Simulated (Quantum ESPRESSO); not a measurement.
# λ and ρ(T) of Ti (P6_3/mmc) from pw.x, ph.x and EPW, part 3 of 5

How strongly do phonons scatter the electrons of Ti (P6_3/mmc), and how dense must the meshes be?

Quantum ESPRESSO 7.5; DFT LDA, scalar-relativistic, plane waves, PseudoDojo 0.4.1 norm-conserving pseudopotentials.

So far. Step 3 (Ground state): The Fermi level lies at 14.31 eV and the pressure is 0.005 GPa. Step 4 (Phonons on the coarse mesh): The lowest mode off the zone centre lies at 64.6 cm⁻¹ and the highest of all solved modes at 297 cm⁻¹, so the solved wavevectors are stable. The acoustic modes at the centre lie within 14 cm⁻¹ of zero before the sum rule is imposed.

## (7) Wannier functions and couplings

Projections Ti s, p, d start 18 Wannier functions; states up to 2.5 eV over the Fermi level are frozen, and the projected functions are kept without the localisation step. Hamiltonian, force constants and couplings go to real space.

Contents of epw1.in:

```
--
&INPUTEPW
  prefix        = 'x'
  outdir        = './tmp'
  dvscf_dir     = './save'
  elph          = .true.
  etf_mem       = 1
  nbndsub       = 18
  bands_skipped = 'exclude_bands = 1-8'
  use_ws        = .true.
  vme           = 'wannier'
  asr_typ       = 'crystal'
  nk1           = 9
  nk2           = 9
  nk3           = 6
  nq1           = 3
  nq2           = 3
  nq3           = 2
  amass(1)      = 47.867
  epwwrite      = .true.
  epwread       = .false.
  wannierize    = .true.
  num_iter      = 0
  dis_win_max   = 54.31
  dis_froz_max  = 16.809
  proj(1)       = 'Ti:s;p;d'
  wdata(1)      = 'dis_num_iter = 600'
  wdata(2)      = 'guiding_centres = .true.'
  wdata(3)      = 'num_print_cycles = 50'
  wdata(4)      = 'dis_mix_ratio = 0.7'
  band_plot     = .true.
  filkf         = 'path.dat'
  filqf         = 'path.dat'
  fsthick       = 100.0
  efermi_read   = .true.
  fermi_energy  = 14.3085
/
```

Command:

```
> OMP_NUM_THREADS=1 mpirun -n 8 epw.x -nk 8 -in epw1.in > epw1.out
```

Log:

```text
[the first part of the log is left out]
     Number of WS vectors for phonons       47
     Number of WS vectors for electron-phonon       47
     Maximum number of cores for efficient parallelization       94
     Inside velocity step 1
     Velocity matrix elements calculated
     Writing Hamiltonian, Dynamical matrix and EP vertex in Wann rep to file
     ===================================================================
     Memory usage:  VmHWM =       538Mb
                   VmPeak =      1010Mb
     ===================================================================
     Using q-mesh file: path.dat
     WARNING: q-point weigths do not add up to 1 [loadqmesh_serial]
     Size of q point mesh for interpolation:         48
     Using k-mesh file: path.dat
     WARNING: k-point weigths do not add up to 1 [loadkmesh_para]
     Size of k point mesh for interpolation:         48
     Fermi energy coarse grid =  14.308467 eV
     ===================================================================
     Fermi energy is read from the input file: Ef =  14.308500 eV
     ===================================================================
     Skipping    8 occupied bands:
     The Fermi level will be determined with   8.00000 electrons
              ibndmin =     1  ebndmin =     8.053 eV
              ibndmax =    18  ebndmax =    43.925 eV
     Number of ep-matrix elements per pool :        11664 ~=   91.12 Kb (@ 8 bytes/ DP)
     We only need to compute       48 q-points
     ===================================================================
     Memory usage:  VmHWM =       538Mb
                   VmPeak =      1010Mb
     ===================================================================
```

Wall time 10 min (8 MPI ranks of Arm Neoverse V2, shared host); 80 min of CPU time.

Numbers from this step:

```yaml
r_m_s_error_of_the_interpolated_bands_from_2_ev_under_to_1_ev_over_the_fermi_level: 1.2 meV
largest_error_in_that_range: 7.6 meV
lowest_frequency_on_the_path: 0 cm⁻¹
```

Electronic bands along the path, in eV, zero at the Fermi level; # counts the bands kept:

```tsv
point	#1	#2	#3	#4	#5	#6	#7	#8
Γ	-6.26	-2.85	0.80	0.80	0.98	1.16	1.37	1.37
M	-2.40	-2.38	-2.03	-0.47	0.44	0.73	1.32	3.67
K	-1.92	-1.42	-1.42	-1.32	0.25	0.25	1.66	3.40
Γ	-6.26	-2.85	0.80	0.80	0.98	1.16	1.37	1.37
A	-4.30	-4.30	0.13	0.13	0.69	0.69	0.69	0.69
L	-2.73	-2.73	-0.89	-0.89	1.62	1.62	1.85	1.85
```

The same for Wannier interpolation:

```tsv
point	#1	#2	#3	#4	#5	#6	#7	#8
Γ	-6.26	-2.85	0.80	0.80	0.98	1.16	1.37	1.37
M	-2.41	-2.38	-2.03	-0.47	0.44	0.72	1.32	3.72
K	-1.92	-1.42	-1.42	-1.32	0.25	0.25	1.66	3.56
Γ	-6.26	-2.85	0.80	0.80	0.98	1.16	1.37	1.37
A	-4.30	-4.30	0.13	0.13	0.69	0.69	0.69	0.69
L	-2.73	-2.73	-0.89	-0.89	1.62	1.62	1.85	1.85
```

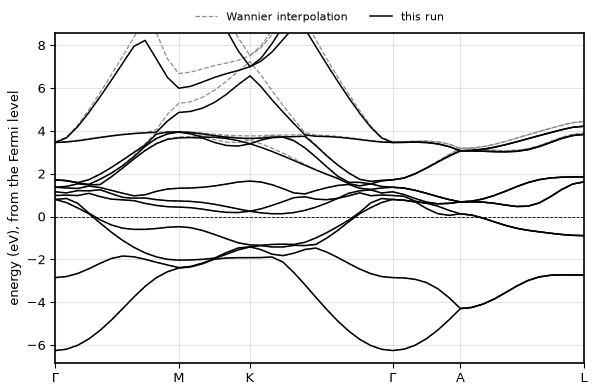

Electronic bands along the path; dashed: Wannier interpolation.

Phonon branches along the path, in cm⁻¹:

```tsv
point	branch 1	branch 2	branch 3	branch 4	branch 5	branch 6
Γ	0	0	0	115	115	221
M	94	135	215	239	257	270
K	179	179	206	206	223	297
Γ	0	0	0	115	115	221
A	83	83	83	83	198	198
L	170	170	179	179	287	287
```

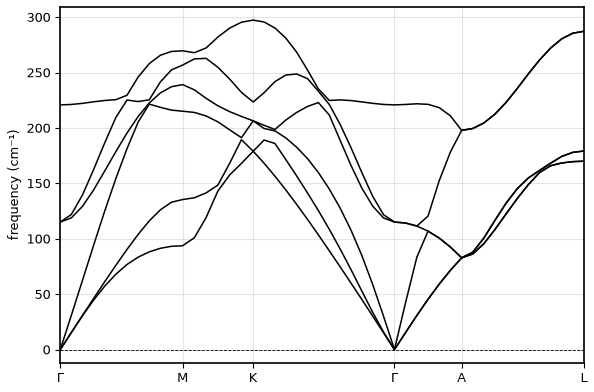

Phonon branches along the path.

Near the Fermi level the interpolated bands miss those of pw.x by 1 meV r.m.s. and 8 meV at most, each level matched to the nearest interpolated one; the r.m.s. value is under the 60 meV set for going on.

## (8) Coupling and Tc: fine k 16×16×8, q 8×8×4, width 0.15 eV, window 0.61 eV

The couplings are interpolated to a fine mesh near the Fermi level; their sum gives α²F and λ, and the linearised gap equation gives Tc.

Contents of a2f-1.in:

```
--
&INPUTEPW
  prefix           = 'x'
  outdir           = './tmp'
  dvscf_dir        = './save'
  elph             = .true.
  etf_mem          = 1
  nbndsub          = 18
  bands_skipped    = 'exclude_bands = 1-8'
  use_ws           = .true.
  vme              = 'wannier'
  asr_typ          = 'crystal'
  nk1              = 9
  nk2              = 9
  nk3              = 6
  nq1              = 3
  nq2              = 3
  nq3              = 2
  amass(1)         = 47.867
  epwwrite         = .false.
  epwread          = .true.
  wannierize       = .false.
  nkf1             = 16
  nkf2             = 16
  nkf3             = 8
  nqf1             = 8
  nqf2             = 8
  nqf3             = 4
  mp_mesh_k        = .true.
  ephwrite         = .true.
  eliashberg       = .true.
  liso             = .true.
  limag            = .true.
  tc_linear        = .true.
  tc_linear_solver = 'lapack'
  fsthick          = 0.61
  degaussw         = 0.15
  degaussq         = 0.5
  nqstep           = 500
  muc              = 0.13
  wscut            = 0.3
  nsiter           = 500
  nstemp           = 7
  temps            = 0.5 1.0 2.0 4.0 8.0 16.0 32.0
/
```

Command:

```
> OMP_NUM_THREADS=1 mpirun -n 8 epw.x -nk 8 -in a2f-1.in > a2f-1.out
```

Log:

```text
[the first part of the log is left out]
            Electron smearing (eV) =    0.150000000000000D+00
                 Fermi window (eV) =    0.610000000000000D+00
     Finish writing .ephmat files
     ===================================================================
     Memory usage:  VmHWM =       125Mb
                   VmPeak =       602Mb
     ===================================================================
     Finish writing dos file x.dos
     Finish writing phdos files x.phdos and x.phdos_proj
     ===================================================================
     Solve isotropic Eliashberg equations
     ===================================================================
     Finish reading freq file
                  Fermi level (eV) =     1.4350140418E+01
     DOS(states/spin/eV/Unit Cell) =     9.7332456725E-01
            Electron smearing (eV) =     1.5000000000E-01
                 Fermi window (eV) =     6.1000000000E-01
     Nr irreducible k-points within the Fermi shell =       132 out of       150
           4 bands within the Fermi window
     Finish reading egnv file
     Max nr of q-points =       236
     Finish reading ikmap files
     Start reading .ephmat files
     Finish reading .ephmat files
     a2f file is not found to estimate initial gap: calculating a2f files
     Finish reading a2f file
     Electron-phonon coupling strength =    0.9966960
     Estimated Tc using McMillan expression =  11.5472 K for muc =   0.1300
     Estimated Tc using Allen-Dynes modified McMillan expression =  12.2138 K
     Estimated Tc using SISSO machine learning model =  12.7050 K
     Estimated w_log =  16.7449 meV
     Estimated BCS superconducting gap using McMillan Tc =   1.7513 meV
     WARNING WARNING WARNING
     The code may crash since tempsmax =   32.000 K is larger than McMillan Tc =    11.547 K
     Start: Solving (isotropic) linearized Eliashberg equation with solver = lapack
     For the first Temp.    0.50  K
       Total number of frequency points nsiw(     1) =   1108
       Cutoff frequency wscut =     0.3001
     Superconducting transition temp. Tc is the one which has Max. eigenvalue close to 1
      -----------------------------------------------------------------
             Temp.       Max.         nsiw     wscut    Nr. of iters
             (K)       eigenvalue    (itemp)   (eV)      to Converge
      -----------------------------------------------------------------
             0.50      3.7681518     1108      0.3001        1
             1.00      3.1794735      554      0.3002        1
             2.00      2.5949697      277      0.3005        1
             4.00      2.0167016      139      0.3021        1
             8.00      1.4473553       69      0.3010        1
            16.00      0.8965935       35      0.3075        1
            32.00      0.4081934       17      0.3032        1
      -----------------------------------------------------------------
     Finish: Solving (isotropic) linearized Eliashberg equation
```

The job ended after 1.7 min (8 MPI ranks; 14 min of CPU time).

This step gave:

| Item | Value |
| --- | --- |
| coupling constant λ | 0.9967 |
| log mean phonon energy ħω_log | 16.74 meV |
| density of states at the Fermi level | 0.9733 states/eV a spin and cell |
| Fermi level on the fine mesh | 14.35 eV |

The a2F has structure finer than the step of the table below, so its rows give means over 2 meV, whole bins alone (the curve runs from 0.08 to 39.7 meV). Peaks (meV: height): 9.7: 0.432, 13.5: 0.826, 15.1: 0.684, 17.0: 0.626, 27.3: 0.512, 32.4: 0.558, 34.0: 0.601.

A2F against phonon energy; means over each step:

```tsv
phonon energy (meV)	a2F
2	0
4	0.0182
6	0.0298
8	0.0640
10	0.280
12	0.284
14	0.637
16	0.397
18	0.273
20	0.228
22	0.253
24	0.217
26	0.297
28	0.402
30	0.312
32	0.426
34	0.431
36	0.0670
38	3.6e-4
```

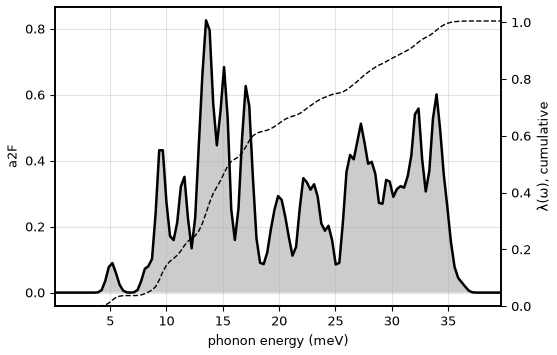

A2F against phonon energy. The dashed line is the running λ.

λ = 0.997 and ħω_log = 16.7 meV. The eigenvalue passes 1 near 14 K.

## (9) Resistivity: fine k 20×20×10, q 10×10×5, adaptive width, window 0.32 eV

The Boltzmann equation is solved by iteration on a fine mesh; only states within the window around the Fermi level enter.

Contents of bte-1.in:

```
--
&INPUTEPW
  prefix        = 'x'
  outdir        = './tmp'
  dvscf_dir     = './save'
  elph          = .true.
  etf_mem       = 1
  nbndsub       = 18
  bands_skipped = 'exclude_bands = 1-8'
  use_ws        = .true.
  vme           = 'wannier'
  asr_typ       = 'crystal'
  nk1           = 9
  nk2           = 9
  nk3           = 6
  nq1           = 3
  nq2           = 3
  nq3           = 2
  amass(1)      = 47.867
  epwwrite      = .false.
  epwread       = .true.
  wannierize    = .false.
  nkf1          = 20
  nkf2          = 20
  nkf3          = 10
  nqf1          = 10
  nqf2          = 10
  nqf3          = 5
  mp_mesh_k     = .true.
  scattering    = .true.
  iterative_bte = .true.
  epmatkqread   = .false.
  assume_metal  = .true.
  int_mob       = .false.
  carrier       = .false.
  ngaussw       = -99
  mob_maxiter   = 200
  broyden_beta  = 0.7
  fsthick       = 0.32
  degaussw      = 0.0
  nstemp        = 6
  temps         = 150 200 273 300 400 500
  restart       = .false.
  selecqread    = .false.
/
```

Command:

```
> OMP_NUM_THREADS=1 mpirun -n 8 epw.x -nk 8 -in bte-1.in > bte-1.out
```

Log:

```text
[the first part of the log is left out]
     =============================================================================================
     Start solving iterative Boltzmann Transport Equation
     =============================================================================================
     Iteration number:         1
     =============================================================================================
       Temp     Fermi        DOS        Population SR                 Conductivity
        [K]      [eV]    [states/Ry] [carriers per cell]               [Ohm.cm]^-1
     =============================================================================================
      150.000  14.3460   0.25486E+00  -0.10655E-13    0.822697E+05    0.200142E-12    0.000000E+00
                                       0.44409E-15    0.587873E-13    0.822697E+05    0.000000E+00
                                       0.00000E+00    0.000000E+00    0.000000E+00    0.406128E+05
      200.000  14.3459   0.22052E+00   0.10658E-13    0.556524E+05    0.951198E-13    0.000000E+00
                                      -0.14988E-14    0.246176E-13    0.556524E+05    0.000000E+00
                                       0.00000E+00    0.000000E+00    0.000000E+00    0.306124E+05
      273.000  14.3449   0.91500E-01  -0.30566E-14    0.347013E+05   -0.130230E-13    0.000000E+00
                                       0.16653E-15    0.341439E-13    0.347013E+05    0.000000E+00
                                       0.00000E+00    0.000000E+00    0.000000E+00    0.212274E+05
      300.000  14.3444   0.54647E-01  -0.35527E-14    0.299469E+05    0.742944E-15    0.000000E+00
                                       0.16653E-15   -0.108315E-13    0.299469E+05    0.000000E+00
                                       0.00000E+00    0.000000E+00    0.000000E+00    0.188314E+05
      400.000  14.3413   0.10305E+00   0.24286E-15    0.191720E+05    0.172580E-13    0.000000E+00
                                      -0.13878E-15   -0.624188E-14    0.191720E+05    0.000000E+00
                                       0.00000E+00    0.000000E+00    0.000000E+00    0.129083E+05
      500.000  14.3371   0.60671E+01   0.86042E-15    0.137995E+05   -0.159776E-13    0.000000E+00
                                       0.16653E-15    0.771056E-14    0.137995E+05    0.000000E+00
                                       0.00000E+00    0.000000E+00    0.000000E+00    0.962326E+04
                                                      0.822697E+05    Max error
     [...]
     Iteration number:        25
     =============================================================================================
       Temp     Fermi        DOS        Population SR                 Conductivity
        [K]      [eV]    [states/Ry] [carriers per cell]               [Ohm.cm]^-1
     =============================================================================================
      150.000  14.3460   0.25486E+00   0.18908E-14    0.829507E+05    0.591487E-13    0.000000E+00
                                       0.44409E-15    0.106123E-12    0.829507E+05    0.000000E+00
                                       0.00000E+00    0.000000E+00    0.000000E+00    0.410036E+05
      200.000  14.3459   0.22052E+00  -0.79884E-14    0.561339E+05    0.112446E-14    0.000000E+00
                                       0.27756E-15    0.110725E-14    0.561339E+05    0.000000E+00
                                       0.00000E+00    0.000000E+00    0.000000E+00    0.309276E+05
      273.000  14.3449   0.91500E-01  -0.48850E-14    0.350225E+05    0.339746E-13    0.000000E+00
                                       0.16653E-15    0.339689E-13    0.350225E+05    0.000000E+00
                                       0.00000E+00    0.000000E+00    0.000000E+00    0.214568E+05
      300.000  14.3444   0.54647E-01   0.13912E-14    0.302322E+05    0.926529E-15    0.000000E+00
                                       0.11102E-15    0.731470E-15    0.302322E+05    0.000000E+00
                                       0.00000E+00    0.000000E+00    0.000000E+00    0.190370E+05
      400.000  14.3413   0.10305E+00  -0.15474E-14    0.193795E+05    0.172591E-13    0.000000E+00
                                       0.83267E-16   -0.642547E-14    0.193795E+05    0.000000E+00
                                       0.00000E+00    0.000000E+00    0.000000E+00    0.130506E+05
      500.000  14.3371   0.60671E+01  -0.40939E-15    0.139718E+05    0.752267E-14    0.000000E+00
                                      -0.16653E-15   -0.159719E-13    0.139718E+05    0.000000E+00
                                       0.00000E+00    0.000000E+00    0.000000E+00    0.972733E+04
                                                      0.724604E-06    Max error
```

It took 1.7 min on 8 MPI ranks.

This step gave:

* iterations: 25
* resistivity at 300 K: 39.56 μΩ cm

Resistivity, by row:

```tsv
T (K)	rho_xx (μΩ cm)	rho_yy	rho_zz	relaxation-time approximation, mean of the axes (μΩ cm)
150	12.06	12.06	24.39	15.55
200	17.81	17.81	32.33	21.76
273	28.55	28.55	46.61	33.12
300	33.08	33.08	52.53	37.86
400	51.6	51.6	76.62	57.15
500	71.57	71.57	102.8	77.92
```

ρ(300 K) = 39.6 μΩ cm, mean of the axes; the relaxation-time start gave 37.9. One mesh does not show convergence. The largest adaptive width printed is 0.26 eV, against a window of 0.32 eV outside which no state is counted.

## (10) Coupling and Tc, input with a fault, fine q mesh 14×14×8, fine mesh 14×14×8

Another input is tried.

Contents of bad.in:

```
--
&INPUTEPW
  prefix           = 'x'
  outdir           = './tmp'
  dvscf_dir        = './save'
  elph             = .true.
  etf_mem          = 1
  nbndsub          = 18
  bands_skipped    = 'exclude_bands = 1-8'
  use_ws           = .true.
  vme              = 'wannier'
  asr_typ          = 'crystal'
  nk1              = 9
  nk2              = 9
  nk3              = 6
  nq1              = 3
  nq2              = 3
  nq3              = 2
  amass(1)         = 47.867
  epwwrite         = .false.
  epwread          = .true.
  wannierize       = .false.
  nkf1             = 14
  nkf2             = 14
  nkf3             = 8
  nqf1             = 14
  nqf2             = 14
  nqf3             = 8
  mp_mesh_k        = .true.
  ephwrite         = .true.
  eliashberg       = .true.
  liso             = .true.
  limag            = .true.
  tc_linear        = .true.
  tc_linear_solver = 'lapack'
  fsthick          = 0.4
  degaussw         = 0.6
  degaussq         = 0.5
  nqstep           = 500
  muc              = 0.13
  wscut            = 0.3
  nsiter           = 500
  nstemp           = 7
  temps            = 0.5 1.0 2.0 4.0 8.0 16.0 32.0
/
```

Command:

```
> OMP_NUM_THREADS=1 mpirun -n 8 epw.x -nk 8 -in bad.in > bad.out
```

Log:

```text
[banner, memory and clock lines left out]
``:oss/
                           `.+s+.     .+ys--yh+     `./ss+.
                          -sh//yy+`   +yy   +yy    -+h+-oyy
                          -yh- .oyy/.-sh.   .syo-.:sy-  /yh
                 `.-.`    `yh+   -oyyyo.     `/syys:    oys      `.`
               `/+ssys+-` `sh+      `                   oys`   .:osyo`
               -yh- ./syyooyo`                          .sys+/oyo--yh/
               `yy+    .-:-.                             `-/+/:`  -sh-
                /yh.                                              oys
          ``..---hho---------`   .---------..`      `.-----.`    -hd+---.
       `./osmNMMMMMMMMMMMMMMMs. +NNMMMMMMMMNNmh+.   yNMMMMMNm-  oNMMMMMNmo++:`
       +sy--/sdMMMhyyyyyyyNMMh- .oyNMMmyyyyyhNMMm+` -yMMMdyyo:` .oyyNMMNhs+syy`
       -yy/   /MMM+.`-+/``mMMy-   `mMMh:`````.dMMN:` `MMMy-`-dhhy```mMMy:``+hs
        -yy+` /MMMo:-mMM+`-oo/.    mMMh:     `dMMN/`  dMMm:`dMMMMy..MMMo-.+yo`
         .sys`/MMMMNNMMMs-         mMMmyooooymMMNo:   oMMM/sMMMMMM++MMN//oh:
          `sh+/MMMhyyMMMs- `-`     mMMMMMMMMMNmy+-`   -MMMhMMMsmMMmdMMd/yy+
    `-/+++oyy-/MMM+.`/hh/.`mNm:`   mMMd+/////:-.`      NMMMMMd/:NMMMMMy:/yyo/:.`
   +os+//:-..-oMMMo:--:::-/MMMo. .-mMMd+---`           hMMMMN+. oMMMMMo. `-+osyso:`
   syo     `mNMMMMMNNNNNNNNMMMo.oNNMMMMMNNNN:`         +MMMMs:`  dMMMN/`     ``:syo
   /yh`     :syyyyyyyyyyyyyyyy+.`+syyyyyyyyo:`         .oyys:`   .oyys:`        +yh
   -yh-        ````````````````    `````````              ``        ``          oys
   -+h/------------------------::::::::://////++++++++++++++++++++++///////::::/yd:
   shdddddddddddddddddddddddddddddhhhhhhhhyyyyyssssssssssssssssyyyyyyyhhhhhhhddddh`
 Lee, H., Poncé, S., Bushick, K., Hajinazar, S., Lafuente-Bartolome, J.,Leveillee, J.,
    Lian, C., Lihm, J., Macheda, F., Mori, H., Paudyal, H., Sio, W., Tiwari, S.,
 Zacharias, M., Zhang, X., Bonini, N., Kioupakis, E., Margine, E.R., and Giustino F.,
                                                     npj Comput Mater 9, 156 (2023)
     Program EPW v.6.0
 %%%%%%%%%%%%%%%%%%%%%%%%%%%%%%%%%%%%%%%%%%%%%%%%%%%%%%%%%%%%%%%%%%%%%%%%%%%%%%
     Error in routine readin (1):
      degaussw too close to fsthick
 %%%%%%%%%%%%%%%%%%%%%%%%%%%%%%%%%%%%%%%%%%%%%%%%%%%%%%%%%%%%%%%%%%%%%%%%%%%%%%
     stopping ...
MPI_ABORT was invoked on rank 0 in communicator MPI_COMM_WORLD
  Proc: [[37168,1],0]
  Errorcode: 1
You may or may not see output from other processes, depending on
exactly when Open MPI kills them.
prterun has exited due to process rank 0 with PID 0 on node (host) calling
"abort". This may have caused other processes in the application to be
terminated by signals sent by prterun (as reported here).
```

It took 0.51 s on 8 MPI ranks.

The input was rejected at the start.

The program's message: “Error in routine readin (1): degaussw too close to fsthick”

The fault put into the input: a delta width larger than the window.

(Continued in part 4 of 5.)

[The logs of pw.x and epw.x are selected lines.]

[Logs are printed without paths, hosts, clocks, repeated set-up lines and the standing remarks that a program may print on its own settings, such as how far it seeks lower states.]

[Hosts, paths, dates, database ids (printed as entryN), source tags and the programs' standing remarks are cut or masked in the printed files.]
